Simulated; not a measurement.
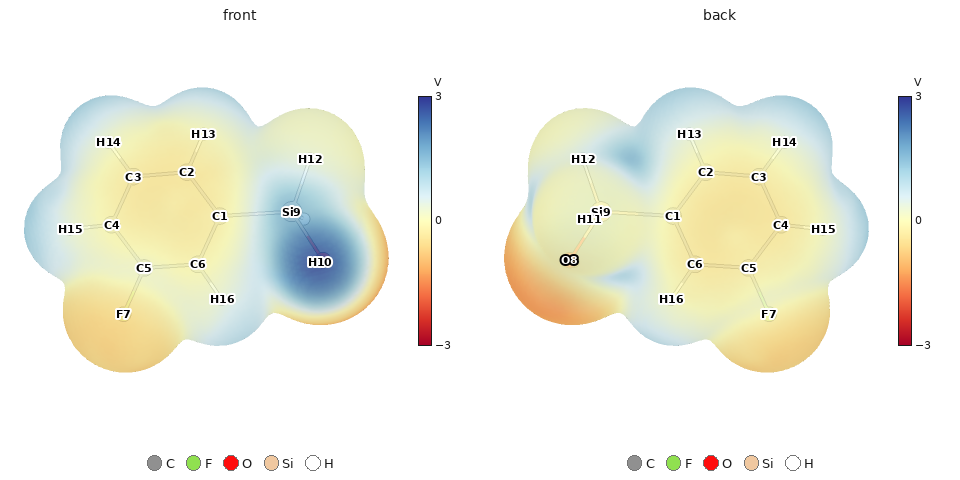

The picture shows: C6H7FOSi (SMILES O[SiH2]c1cccc(F)c1). The molecular electrostatic potential painted on the density surface at 0.002 e/bohr³, seen from the front and from behind; red is negative and blue positive.

Geometry: B3LYP-D3(BJ)/def2-SVP.

Level of theory: isolated molecule in a Gaussian basis; Kohn-Sham density functional theory, functional PBE0.

Input

```
crystal:
  periodic: [false, false, false]
  atoms:
    - {symbol: C, position_ang: [-1.189041, -0.800811, 0.697267]}
    - {symbol: C, position_ang: [-0.304514, -0.249046, -0.246454]}
    - {symbol: C, position_ang: [0.069155, 1.095691, -0.174584]}
    - {symbol: C, position_ang: [-0.426201, 1.912706, 0.844988]}
    - {symbol: C, position_ang: [-1.296151, 1.358504, 1.781178]}
    - {symbol: C, position_ang: [-1.683717, 0.022760, 1.723248]}
    - {symbol: F, position_ang: [-1.770962, 2.135066, 2.766626]}
    - {symbol: O, position_ang: [-2.224825, -3.122656, 2.116550]}
    - {symbol: Si, position_ang: [-1.739305, -2.596683, 0.605370]}
    - {symbol: H, position_ang: [-1.566151, -3.085827, 2.820419]}
    - {symbol: H, position_ang: [-2.934013, -2.765728, -0.261847]}
    - {symbol: H, position_ang: [-0.607824, -3.398726, 0.048016]}
    - {symbol: H, position_ang: [0.104507, -0.875015, -1.044608]}
    - {symbol: H, position_ang: [0.756532, 1.514399, -0.913597]}
    - {symbol: H, position_ang: [-0.148601, 2.964975, 0.928823]}
    - {symbol: H, position_ang: [-2.367354, -0.364568, 2.482472]}
basis:
  gaussian:
    orbitals: def2-SVPD
hamiltonian:
  xc: pbe0
output: {forces: true, orbitals: {seedname: orbitals}}
```

Launched as:

```sh
dft run input.yaml --threads 4 --pin off --max-ram 7830MiB --events-out events.jsonl --progress --plain --runs-dir runs
```

### Where is the surface potential most negative and most positive?

The most negative region (about −1.3 V) lies over O8, the most positive (about +2.6 V) over H10. O8 is a likely acceptor of a hydrogen bond.

### What dipole moment does the calculation give?

Its dipole moment is 2.07 D.

The run behind this (16 atoms in its input) took 11 s of wall time on 4 threads of Arm Neoverse V1. The host was shared, so the time is rough. The program was a development build.
